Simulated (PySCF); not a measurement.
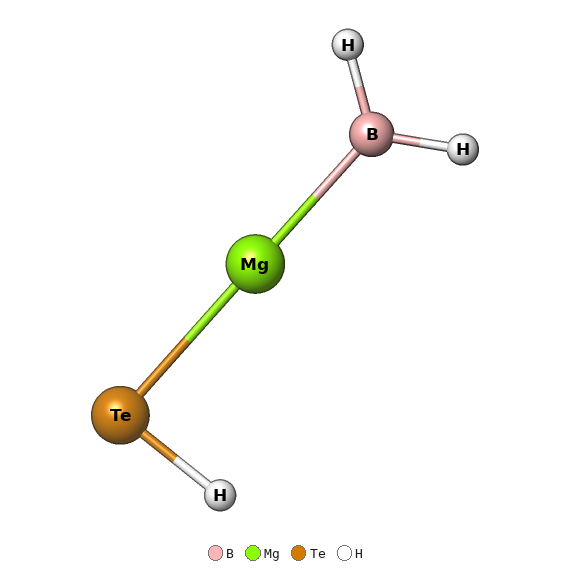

The geometry was computed by an optimisation with PBE0-D4/def2-TZVP. No frequency run is at hand to confirm it as a minimum. Level of theory: RHF-CCSD(T), frozen core/def2-TZVPP, density fitting, core potentials on Te (PySCF 2.14.0).

Predict the main results.

The species is BH3MgTe.
- T1 diagnostic: 0.009

The CCSD(T)/def2-TZVPP run behind this (6 atoms in its input) took 3 min of wall time on 2 threads of Intel Xeon at 2.6 GHz. The host was shared with other jobs.
